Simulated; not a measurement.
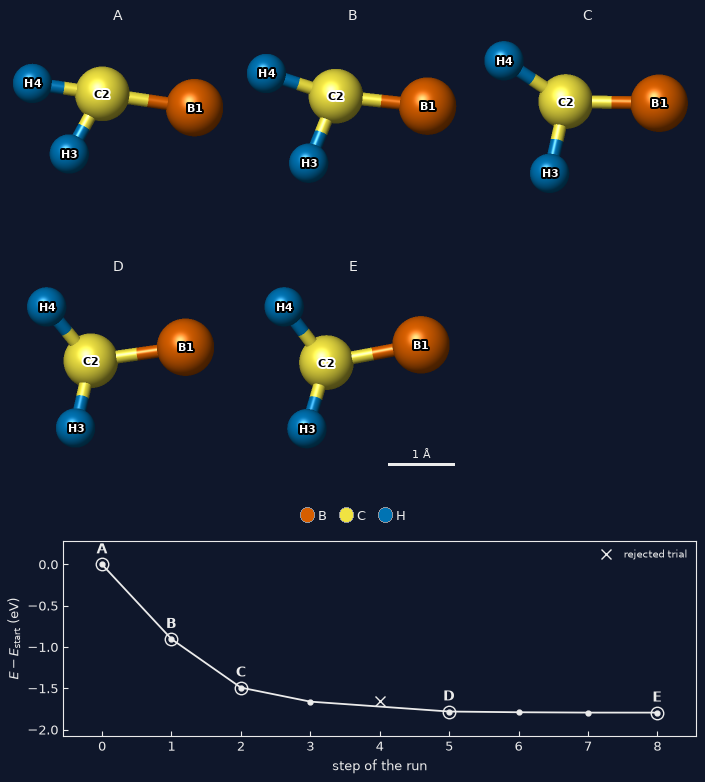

Frames of a relaxation of CH2B (charge +1), marked on the history of the run. The picture is a ball-and-stick view, seen face on.

These are results of RKS PBE-D4/def2-SVP, not measurements. Settings: force threshold 0.03 eV/Å; at most 250 steps.

Q: Describe the path.

A: The atom that moves furthest after the best rigid fit is H4 (0.50 Å). Largest moves by element: H 0.50 Å, C 0.37 Å, B 0.26 Å. Among the contacts that change: C2–H3 1.060 → 1.121 Å, B1–C2 1.430 → 1.476 Å, C2–H4 1.083 → 1.121 Å. Bond angles that change, for instance: B1–C2–H4 180.0° → 113.3°, H3–C2–H4 69.2° → 115.3°, B1–C2–H3 110.8° → 113.2°. Over 7 accepted moves (8 points after the start) the energy falls by 1.793 eV. Largest force component: 3 eV/Å at the start, 0.009 eV/Å at the end. The line search rejected the trial step at point 4 of the run, counted from 0. The run took 3.8 s on 2 threads of Arm Neoverse V1, with other jobs on the host. From step 0 to 1: H atoms move most (0.16 Å), energy −0.902 eV. From step 1 to 2: H4 moves most (0.20 Å), energy −0.587 eV. From step 2 to 5: H4 moves most (0.19 Å), energy −0.290 eV. From step 5 to 8: H3 moves most (0.05 Å), energy −0.013 eV.
